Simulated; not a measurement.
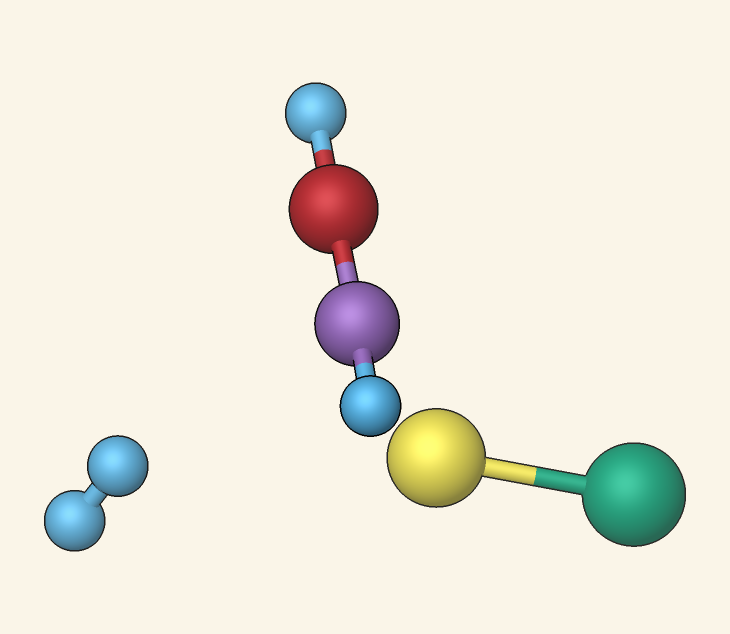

The picture comes from a calculation with the program.

Colours: boron red, carbon purple, silicon teal, chlorine yellow, hydrogen blue.

Describe the molecule.

It has 8 atoms: 1 carbon, 4 hydrogen, 1 boron, 1 chlorine and 1 silicon (CH₄BClSi). Judged by distances it falls into 3 fragments: CH2B, SiCl, H2. This geometry has C1 symmetry. Coordination, clear cases only: 1 B linear.

The PBE0-D4/def2-TZVP run behind this (8 atoms in its input) took 4.4 min (wall time) on 2 threads of Arm Neoverse V1. The host was shared, so the time is rough. The program was a development build.
